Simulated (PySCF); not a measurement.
# Run report: C₄H₇F₃O₂, NMR shielding calculation

- system: C₄H₇F₃O₂
- method: GIAO PBE0/pcSseg-1 NMR shielding, non-relativistic, gas phase (PySCF 2.14.0)

The geometry comes from this level: GFN2-xTB, MD frame at 250 fs, 300 K. It belongs to a series of runs on one base structure; here: MD frame at 250 fs, 300 K. Figures and captions count atoms from 1; the log counts them from 0 in places.

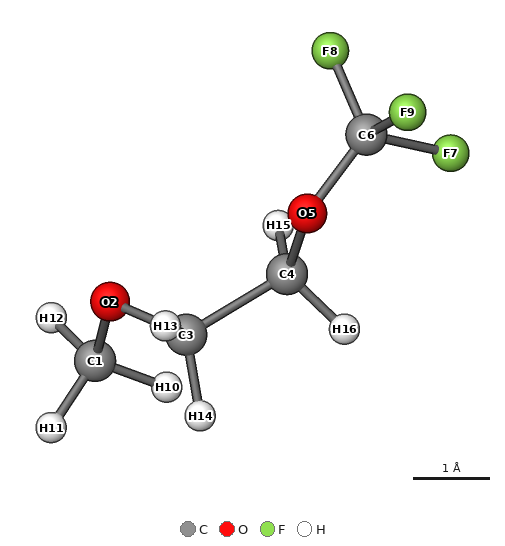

Figure 1. The structure as given in the input (ball-and-stick view, seen at a tilt; atoms are numbered from 1 in the order of the input). Bond lengths as drawn: C–C 1.58 Å, C–F 1.30 to 1.39 Å, C–H 1.06 to 1.13 Å and C–O 1.31 to 1.46 Å.

Input file:
```
{"job": {"kind": "nmr", "xc": "PBE0", "basis": "pcSseg-1", "pop": false}, "charge": 0, "multiplicity": 1}
C      2.236800     0.956800     0.652600
O      1.017300     1.013300    -0.077800
C      0.513100    -0.210200    -0.458100
C     -0.619900    -0.712700     0.515500
O     -1.895200    -0.703700    -0.197800
C     -3.022300    -0.667400     0.467400
F     -2.994100    -1.501900     1.580700
F     -3.433000     0.473300     0.950200
F     -4.059400    -1.185500    -0.290300
H      2.227100     0.095300     1.294800
H      3.045100     0.810600    -0.083000
H      2.419200     1.918600     1.213400
H      0.064600    -0.166500    -1.482200
H      1.276400    -0.982200    -0.591100
H     -0.652100    -0.039000     1.401100
H     -0.362200    -1.711500     0.767500
```

The first line tells a small driver script what to run in PySCF; the rest is the geometry in Å.

Run on 1 CPU thread, shared host.

Command:
```bash
OMP_NUM_THREADS=1 python <driver script> task.json out
```

Log:
```
coarse grid: 14120 points
cycle   1  E = -605.5973860116  dE =  1.338e+00  |g| = 1.125e+00  |ddm| = 3.327e+00
cycle   2  E = -605.3778047814  dE =  2.196e-01  |g| = 1.663e+00  |ddm| = 1.471e+00
cycle   3  E = -605.8108217092  dE = -4.330e-01  |g| = 6.775e-02  |ddm| = 9.167e-01
cycle   4  E = -605.8111303891  dE = -3.087e-04  |g| = 5.358e-02  |ddm| = 5.793e-02
cycle   5  E = -605.8115666933  dE = -4.363e-04  |g| = 8.028e-03  |ddm| = 3.078e-02
cycle   6  E = -605.8115763625  dE = -9.669e-06  |g| = 1.941e-03  |ddm| = 4.913e-03
final grid: 139664 points
cycle   7  E = -605.9062907215  dE = -4.729e-05  |g| = 1.216e-02  |ddm| = 2.069e-02
cycle   8  E = -605.9062676314  dE =  2.309e-05  |g| = 1.705e-02  |ddm| = 1.500e-02
cycle   9  E = -605.9063166633  dE = -4.903e-05  |g| = 1.024e-03  |ddm| = 9.061e-03
cycle  10  E = -605.9063168750  dE = -2.117e-07  |g| = 3.110e-04  |ddm| = 1.094e-03
cycle  11  E = -605.9063168911  dE = -1.616e-08  |g| = 9.033e-05  |ddm| = 2.340e-04
cycle  12  E = -605.9063168922  dE = -1.120e-09  |g| = 2.407e-05  |ddm| = 5.513e-05
cycle  13  E = -605.9063168923  dE = -1.016e-10  |g| = 5.784e-06  |ddm| = 1.693e-05
```

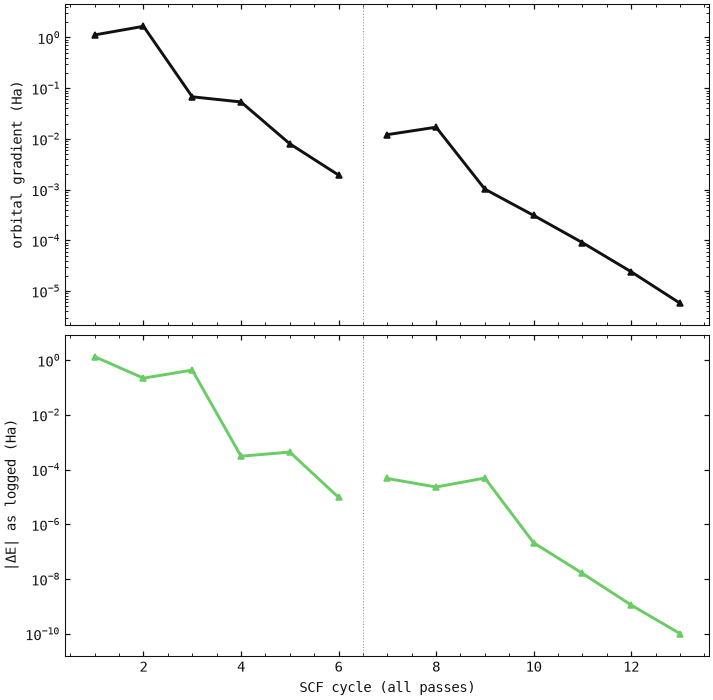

Figure 2. Convergence of the self-consistent field: orbital gradient and size of the energy change against the SCF cycle. The dotted line marks the change from a coarse to the final integration grid. The first 6 cycles use a coarse grid, the final grid takes over at cycle 7, and the field converges after 13 cycles in all.

```
converged SCF energy = -605.9063168923

GIAO shielding tensors (ppm)
atom      isotropic    diamagn.    paramagn.     s11        s22        s33       span
  0 C      121.536     245.228    -123.692     82.042    101.819    180.747     98.705
  1 O      320.228     396.437     -76.209    274.186    319.631    366.866     92.680
  2 C      111.652     245.773    -134.121     87.534     93.321    154.101     66.566
  3 C      104.368     249.479    -145.111     72.000     99.608    141.498     69.498
  4 O      225.446     400.100    -174.654    166.695    199.150    310.493    143.798
  5 C       52.924     235.636    -182.712     42.182     47.478     69.112     26.930
  6 F      221.668     472.820    -251.151    122.806    172.415    369.783    246.978
  7 F      251.209     469.995    -218.786    183.180    234.162    336.284    153.104
  8 F      215.021     466.420    -251.399    124.095    150.187    370.782    246.687
  9 H       29.053      30.626      -1.574     25.286     27.302     34.570      9.284
 10 H       27.774      28.189      -0.415     23.632     25.596     34.095     10.463
 11 H       27.087      27.322      -0.235     23.554     24.624     33.084      9.529
 12 H       26.973      29.893      -2.920     22.931     27.384     30.603      7.672
 13 H       28.105      31.726      -3.622     24.278     28.623     31.412      7.134
 14 H       27.097      31.920      -4.823     22.354     26.620     32.319      9.965
 15 H       27.466      31.799      -4.334     21.892     29.022     31.483      9.591
```

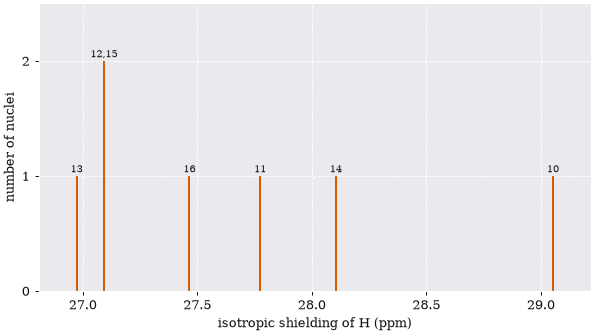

Figure 3. Isotropic shieldings of the hydrogen nuclei in this fixed geometry, labelled by atom number; shielding grows to the right, so chemical shift grows to the left. The least shielded is H13 (27.0 ppm), the most shielded H10 (29.1 ppm).

Results in brief:

| quantity | value |
| --- | --- |
| outcome | converged |
| total energy | −605.906317 hartree |
| HOMO | −7.76 eV |
| LUMO | 1.05 eV |
| dipole moment | 4.40 D |
| isotropic shielding, C | 52.9 to 121.5 ppm |
| isotropic shielding, O | 225.4 to 320.2 ppm |
| isotropic shielding, F | 215.0 to 251.2 ppm |
| isotropic shielding, H | 27.0 to 29.1 ppm |
| wall time | 72 s |
| peak memory | 0.83 GiB |

Hardware: one thread of Intel Xeon at 2.5 GHz. The machine was shared with other jobs.
